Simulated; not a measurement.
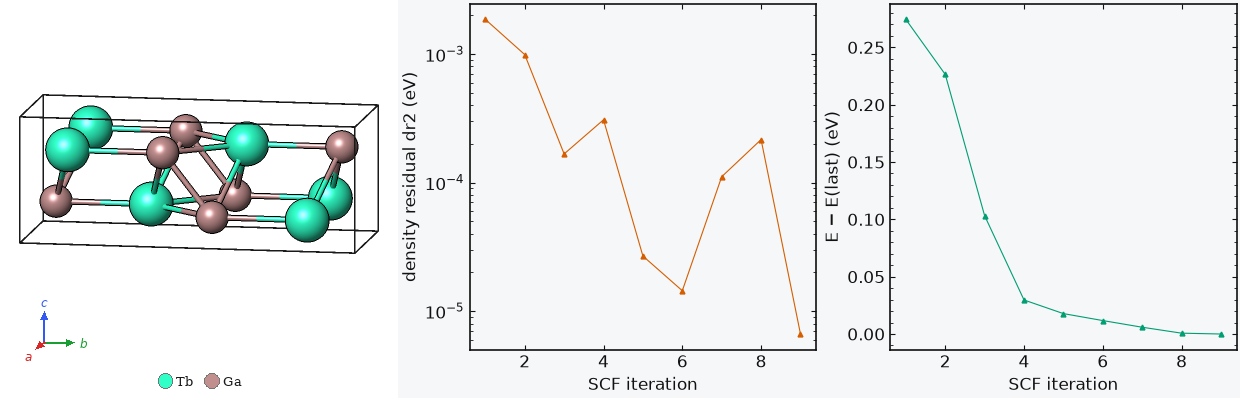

Beside the plot: the structure in its conventional cell.

The plot shows the SCF iterations of a calculation: density residual dr2, Harris–Foulkes energy less its last value. The run starts from the density of an earlier run.

System: TbGa (Cmcm, 4 atoms in the cell).
Method: DFT PBE+U, spin-orbit coupling, plane waves, PAW; cutoff 420 eV, 8×8×8 k-mesh, Gaussian smearing of 0.05 eV, U = 6 eV on Tb f.

**Was self-consistency reached?**

It was still iterating, at step 9, when the time limit ended it. The residual goes from 1.9 × 10⁻³ at the first step to 7 × 10⁻⁶ at the last. From the first spectrum the program read the system as a metal and chose the Kerker preconditioner.

The PBE+U single point with spin-orbit coupling behind this was stopped at its time limit after 5.5 min of wall time on 4 threads of Arm Neoverse V1. Shared host; development build.
